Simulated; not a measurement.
# Phonon sideband, S = 36.7

A model of a colour centre with displaced harmonic modes; the modes are chosen for illustration and stand for no material. The left panel shows four vibrations and how strongly an electronic transition excites each, the right one the spectrum that follows at 200 K. The transition without any vibration lies at 7.532 eV (dashed).

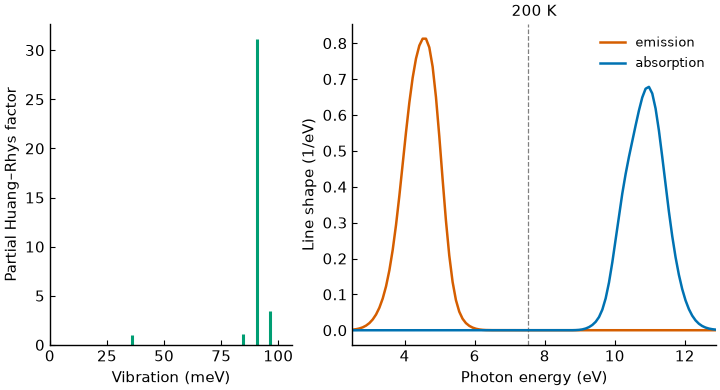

The Huang–Rhys factors add up to 36.67, the mean number of quanta that the transition leaves behind at low temperature. The mode at 90.7 meV carries the largest part of the relaxation energy, which is 3.29 eV in all. At absolute zero the zero-phonon line has a share exp(−36.67) = 1.2 × 10⁻¹⁶ of the line shape, before the factor of the photon energy that emission and absorption add, so the spectrum is all sideband. Emission peaks at 4.515 eV and absorption at 10.975 eV, on either side of the zero-phonon line.

Unless a measurement is named, the values are calculated.

Run time: 1.8 s on 1 thread of Arm Neoverse N1, shared host (sum-sidebands (post-processing)).
